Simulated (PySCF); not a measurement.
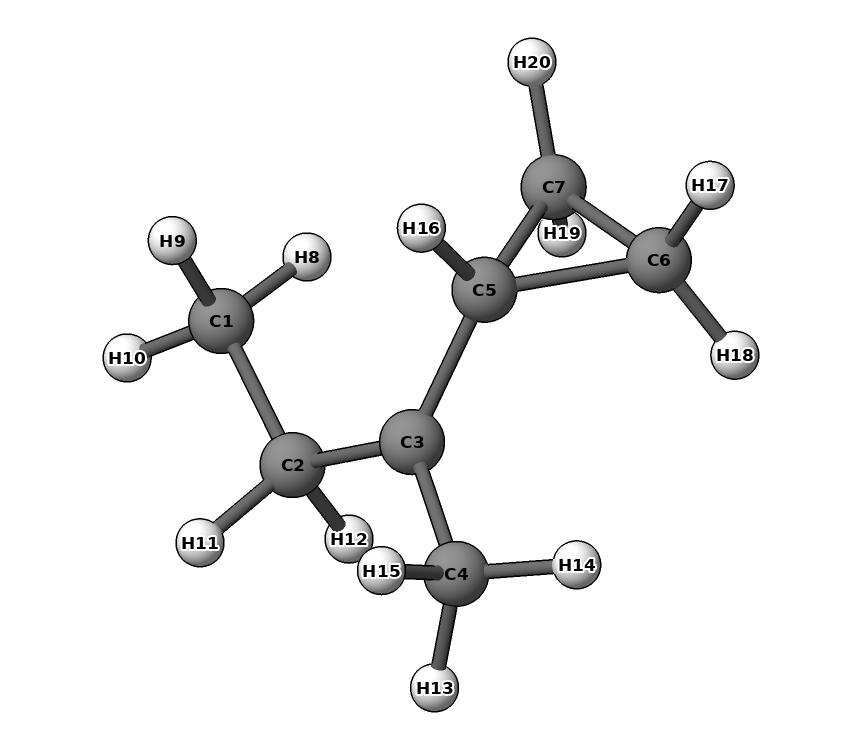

The questions are on isotropic NMR shieldings of the C atoms. Charge +1, singlet. Geometry: an image of a reaction path computed with GFN2-xTB, not a minimum. Properties computed with GIAO PBE0/pcSseg-1 NMR shielding, non-relativistic, gas phase (PySCF 2.14.0).

Give the isotropic NMR shieldings of the C atoms atom by atom.

| atom | σ (ppm) |
| --- | --- |
| C1 | 174.5 |
| C2 | 120.6 |
| C3 | −176.5 |
| C4 | 135.2 |
| C5 | 135.6 |
| C6 | 161.3 |
| C7 | 165.2 |

Timing: the PBE0/pcSseg-1 NMR shielding run behind this (20 atoms in its input) took 20 s (wall time) on one thread of Intel Xeon Platinum 8488C, with a peak memory of 0.87 GiB. The host was shared with other jobs, which can slow a run.
